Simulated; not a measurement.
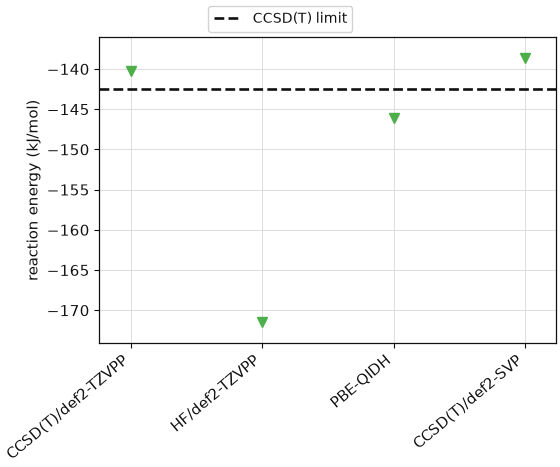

Electronic reaction energy of CH₄AlFOSe ([OH][Al]([F])[CH2][SeH]) + HBr (Br) → AlHOBrF ([OH][Al]([F])[Br]) + CH₄Se (C[SeH]) (SMILES in brackets) at several levels (functionals in def2-TZVPP unless a basis is named), isolated molecules at PBE0-D4 triple-zeta geometries, minima by their frequencies, no zero-point or thermal terms. The line is frozen-core CCSD(T) at the basis limit (MP2 extrapolated from triple and quadruple zeta, plus CCSD(T) less MP2 in a smaller set). PBE-QIDH holds a correlation term that converges slowly with the basis, so part of the distance to the limit is basis error. No dispersion term is added to PBE-QIDH. The distance of CCSD(T)/def2-TZVPP and CCSD(T)/def2-SVP to the limit includes basis error.

**What do zero-point energy and temperature add?**

Zero-point change 13.0 kJ/mol; at 298.15 K and 1 bar the CCSD(T) limit plus thermal terms gives an enthalpy of reaction of −132.0 and a free energy of −138.3 kJ/mol (harmonic PBE0-D4 modes, ideal gas).

**Give the values.**

```
             level  kJ/mol  less CCSD(T) limit
CCSD(T)/def2-TZVPP  −140.3                 2.3
     HF/def2-TZVPP  −171.5               −28.9
          PBE-QIDH  −146.1                −3.5
  CCSD(T)/def2-SVP  −138.7                 3.9
     CCSD(T) limit  −142.5                 0.0
```

Known limits of this run: no scalar relativity up to krypton; outer-core shells are correlated without core-valence functions, which makes the correlated values less sure; one conformer of each flexible molecule.
